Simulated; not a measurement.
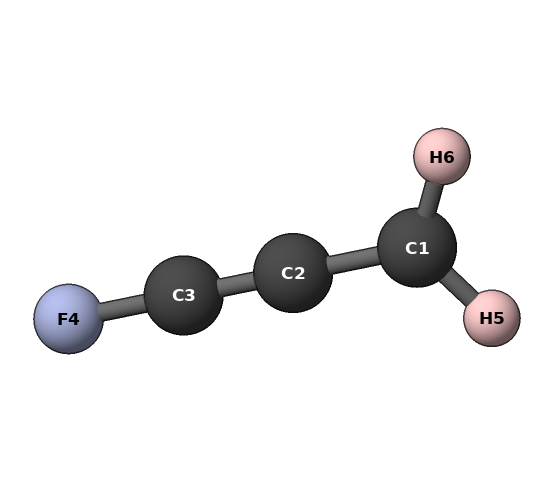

The questions are on Mulliken charges. The species is neutral and a spin doublet. The computed structure is the end point of a PBE0-D4/def2-TZVP optimisation. No frequency run is at hand to confirm it as a minimum. Properties computed with UKS PBE0-D4/def2-TZVP.

Which atom carries the highest charge (most positive or least negative)?

C3 (0.28 e).

And the lowest?

C1 (−0.31 e).

List the Mulliken charges.

```tsv
atom	value (e)
C1	−0.31
C2	−0.17
C3	0.28
F4	−0.12
H5	0.15
H6	0.15
```

Mulliken values depend strongly on the basis set and can even reverse the polarity of a bond.

Timing: the PBE0-D4/def2-TZVP relaxation behind this (6 atoms in its input) took 21 s of wall time on 2 threads of Arm Neoverse V2. The host was shared, and the program was a development build.
